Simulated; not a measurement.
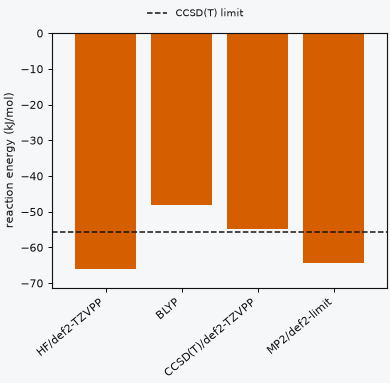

Electronic reaction energy of CH₇BGe (C[BH][GeH3]) + GeH₄S ([SH][GeH3]) → Ge₂H₆S ([GeH3][S][GeH3]) + CH₅B (BC) (SMILES in brackets) at several levels (functionals in def2-TZVPP unless a basis is named), isolated molecules at PBE0-D4 triple-zeta geometries, minima by their frequencies, no zero-point or thermal terms. The line is frozen-core CCSD(T) at the basis limit (MP2 extrapolated from triple and quadruple zeta, plus CCSD(T) less MP2 in a smaller set). The distance of CCSD(T)/def2-TZVPP to the limit includes basis error.

Question: What range do the values span, the line included?

Answer: From −66.0 kJ/mol (HF/def2-TZVPP) to −48.2 kJ/mol (BLYP).

Question: What do zero-point energy and temperature add?

Answer: Zero-point change 2.7 kJ/mol; at 298.15 K and 1 bar the CCSD(T) limit plus thermal terms gives an enthalpy of reaction of −52.7 and a free energy of −50.3 kJ/mol (harmonic PBE0-D4 modes, ideal gas).

Known limits of this run: no scalar relativity up to krypton; outer-core shells are correlated without core-valence functions, which makes the correlated values less sure.
